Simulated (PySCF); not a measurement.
**BSi₂H₅O₂: NMR shielding calculation**

- system: BSi₂H₅O₂
- method: GIAO PBE0/pcSseg-2 NMR shielding, non-relativistic, gas phase (PySCF 2.14.0)

The geometry comes from this level: PBE0-D3(BJ)/def2-SVP. Figures and captions count atoms from 1; the log counts them from 0 in places.

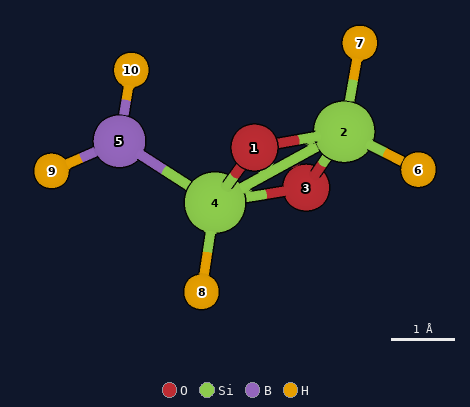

Figure 1. The structure (ball-and-stick view, seen at a tilt; atoms are numbered from 1 in the order of the input).

Input
```
{"job": {"kind": "nmr", "xc": "PBE0", "basis": "pcSseg-2"}, "charge": 0, "multiplicity": 1}
O      0.636562     0.592139     1.099952
Si     1.335386     1.151090    -0.340875
O      0.802456    -0.245225    -1.141310
Si     0.073477    -0.806377     0.297160
B     -1.943774    -0.807756     0.171411
H      2.815608     1.280209    -0.281024
H      0.718727     2.403739    -0.852267
H      0.724878    -2.048895     0.803196
H     -2.647685    -1.715715     0.542200
H     -2.474072     0.171198    -0.296989
```

The first line tells a small driver script what to run in PySCF; the rest is the geometry in Å.

Run on 1 CPU thread, shared host.

Launched with:
```bash
OMP_NUM_THREADS=1 python <driver script> task.json out
```

The program's output
```
coarse grid: 9608 points
cycle   1  E = -756.8519334067  dE =  5.033e-01  |g| = 1.046e+00  |ddm| = 2.412e+00
cycle   2  E = -756.3675256242  dE =  4.844e-01  |g| = 1.865e+00  |ddm| = 1.539e+00
cycle   3  E = -757.0459809153  dE = -6.785e-01  |g| = 9.909e-02  |ddm| = 1.115e+00
cycle   4  E = -757.0481857039  dE = -2.205e-03  |g| = 4.084e-02  |ddm| = 1.295e-01
cycle   5  E = -757.0485641354  dE = -3.784e-04  |g| = 9.593e-03  |ddm| = 3.414e-02
cycle   6  E = -757.0485761316  dE = -1.200e-05  |g| = 5.471e-03  |ddm| = 7.026e-03
cycle   7  E = -757.0485817160  dE = -5.584e-06  |g| = 4.745e-04  |ddm| = 2.931e-03
final grid: 84336 points
cycle   8  E = -757.0523526408  dE = -4.300e-05  |g| = 6.210e-03  |ddm| = 2.190e-02
cycle   9  E = -757.0523431232  dE =  9.518e-06  |g| = 9.561e-03  |ddm| = 7.835e-03
cycle  10  E = -757.0523594053  dE = -1.628e-05  |g| = 6.163e-04  |ddm| = 4.885e-03
cycle  11  E = -757.0523594868  dE = -8.158e-08  |g| = 1.466e-04  |ddm| = 5.472e-04
cycle  12  E = -757.0523594928  dE = -5.933e-09  |g| = 7.109e-05  |ddm| = 1.623e-04
cycle  13  E = -757.0523594936  dE = -7.913e-10  |g| = 2.315e-05  |ddm| = 4.351e-05
```

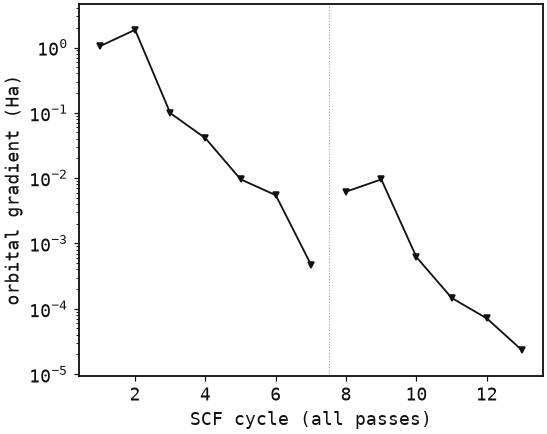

Figure 2. Convergence of the self-consistent field: orbital gradient against the SCF cycle. The dotted line marks the change from a coarse to the final integration grid. The first 7 cycles use a coarse grid, the final grid takes over at cycle 8, and the field converges after 13 cycles in all.

```
converged SCF energy = -757.0523594936

GIAO shielding tensors (ppm)
atom      isotropic    diamagn.    paramagn.     s11        s22        s33       span
  0 O      213.379     393.069    -179.690    130.067    207.362    302.709    172.643
  1 Si     332.231     876.932    -544.701    306.282    316.067    374.344     68.063
  2 O      212.286     392.979    -180.693    129.976    208.060    298.821    168.844
  3 Si     330.756     877.303    -546.547    318.576    328.608    345.085     26.509
  4 B      -17.152     194.281    -211.433   -113.664    -72.774    134.982    248.646
  5 H       25.436      28.003      -2.568     22.866     23.279     30.162      7.297
  6 H       25.337      29.032      -3.695     22.747     23.225     30.040      7.293
  7 H       25.133      28.365      -3.231     22.098     23.098     30.205      8.107
  8 H       21.532      28.916      -7.384     10.683     26.017     27.895     17.212
  9 H       21.519      30.209      -8.689      9.455     27.334     27.768     18.313
```

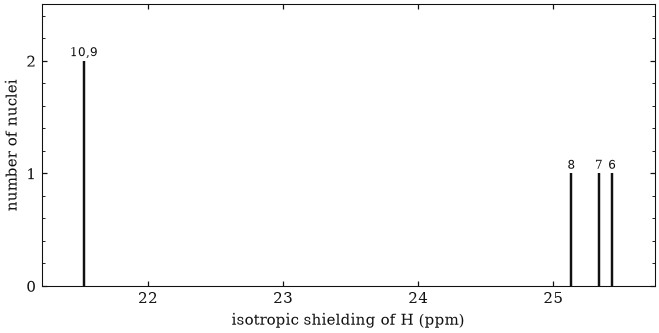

Figure 3. Isotropic shieldings of the hydrogen nuclei in this fixed geometry, labelled by atom number; shielding grows to the right, so chemical shift grows to the left. The least shielded is H10 (21.5 ppm), the most shielded H6 (25.4 ppm).

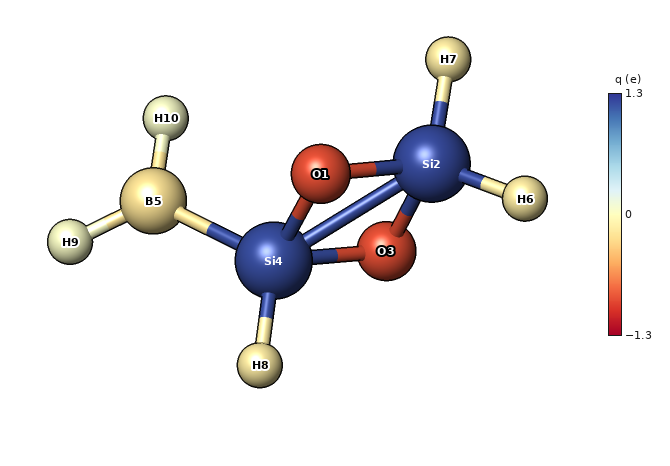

Figure 4. IAO charges, as the colour of each atom (ball-and-stick view, seen at a tilt; atoms are numbered from 1 in the order of the input). By element: O −0.90, Si +1.19 to +1.20, B −0.22 and H −0.15 to +0.04 e.

Key numbers

| quantity | value |
| --- | --- |
| outcome | converged |
| total energy | −757.052359 hartree |
| HOMO | −8.08 eV |
| LUMO | −3.04 eV |
| dipole moment | 0.61 D |
| isotropic shielding, O | 212.3 to 213.4 ppm |
| isotropic shielding, Si | 330.8 to 332.2 ppm |
| isotropic shielding, B | −17.2 ppm |
| isotropic shielding, H | 21.5 to 25.4 ppm |
| wall time | 43 s |
| peak memory | 0.95 GiB |

Hardware used: one thread of Intel Xeon Platinum 8488C. The machine was shared with other jobs.
